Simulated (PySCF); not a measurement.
## A study: C8H6, SMILES `c1ccc2c(c1)C=C2`

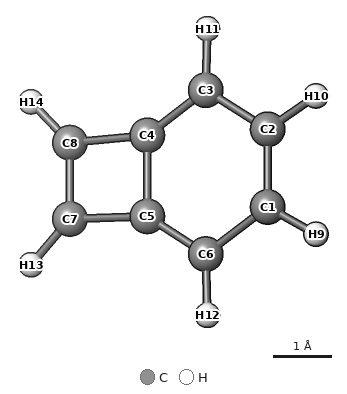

The molecule, with its atoms numbered as below. No frequency check shows the geometry to be a minimum.

Cartesian coordinates (Å):

```
C1       1.8220   -0.6835    0.0000
C2       1.8220    0.6835    0.0000
C3       0.6175    1.4413    0.0000
C4      -0.5188    0.7122    0.0000
C5      -0.5188   -0.7122    0.0000
C6       0.6175   -1.4413    0.0000
C7      -2.0256   -0.6709    0.0000
C8      -2.0256    0.6709    0.0000
H9       2.7622   -1.2156    0.0000
H10      2.7622    1.2156    0.0000
H11      0.6493    2.5205    0.0000
H12      0.6493   -2.5205    0.0000
H13     -2.7819   -1.4322    0.0000
H14     -2.7819    1.4322    0.0000
```

### 1. In an electric field

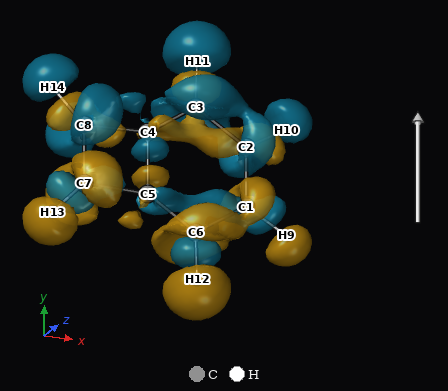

Change of the electron density in a uniform field of 0.41 V/Å along +y (arrow), surfaces at ±0.004 e/Å³ (yellow: gain, teal: loss).

Computed with PySCF, M06-2X/6-31+G*, geometry: GFN2-xTB. This is a single-reference result, which may miss multireference character in this system. The basis has diffuse s and p functions alone, which still leaves polarisabilities too small, most of all across bonds.

The field was applied in both directions; the picture shows the one opposite to the script's first.

**What dipole is induced, and what polarisability does it imply?**

The induced dipole is 1.90 D (along the field); α along this axis, from the fields in both directions, is 94 bohr³ (13.9 Å³).

### 2. Removing or adding an electron

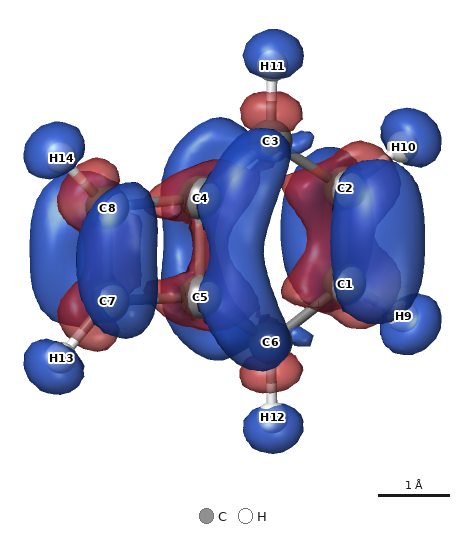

Fukui function f⁻ = ρ(N) − ρ(N−1) at fixed geometry, surfaces at ±0.02 e/Å³ (blue positive, red negative).

Method: HF/6-31+G*; geometry: GFN2-xTB; program: PySCF. This is a single-reference result, which may miss multireference character in this system.

**On which atoms does the density change most on removal of an electron?**

f⁻ (Hirshfeld-condensed) is largest on C1 and C2 (0.13 each), C7 and C8 (0.11 each) and C4 and C5 (0.08 each); the vertical ionisation energy is 6.48 eV (the stability of the cation's solution wasn't checked). Condensed values hint at sites of electrophilic attack but needn't mark the atom that reacts. Shares this close don't rank the sites. Orbital relaxation makes it negative in places (0.22 e in all).

```tsv
atom	f⁻	charge
C1	+0.13	−0.06
C2	+0.13	−0.06
C3	+0.06	−0.06
C4	+0.08	−0.04
C5	+0.08	−0.04
C6	+0.06	−0.06
C7	+0.11	−0.03
C8	+0.11	−0.03
H9	+0.05	+0.06
H10	+0.05	+0.06
H11	+0.04	+0.06
H12	+0.04	+0.06
H13	+0.04	+0.07
H14	+0.04	+0.07
```

### 3. Localised orbitals

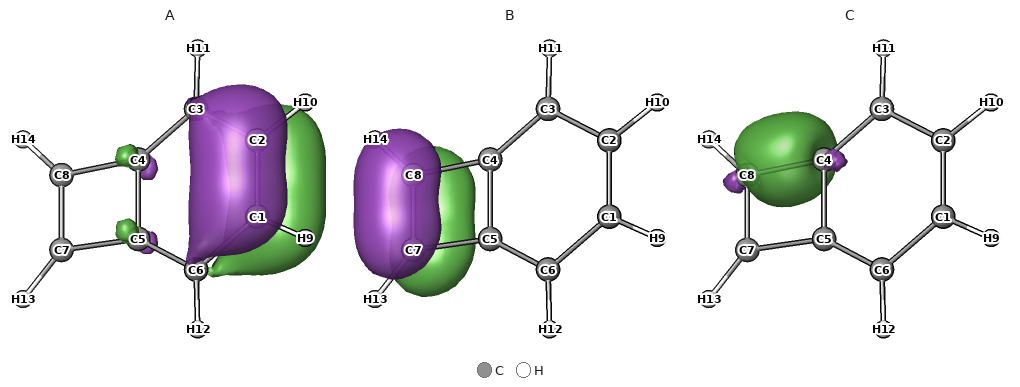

Intrinsic bond orbitals (IBO), occupied; each surface holds about 70 % of the orbital's density. Energies are diagonal elements of the Fock matrix.

Level of theory: r2SCAN/6-311G** (PySCF), at a geometry from GFN2-xTB. This is a single-reference result, which may miss multireference character in this system.

**Identify each orbital.**

By panel:
- A: π bond C2–C1 (C2 45 %, C1 45 %; −7.0 eV)
- B: π bond C7–C8 (C7 47 %, C8 47 %; −7.7 eV)
- C: σ bond C4–C8 (C4 49 %, C8 49 %; −13.6 eV)

The PySCF runs shown took 2.5 min, 24 s and 86 s on 1 thread of Arm Neoverse V2, with other jobs on the host.
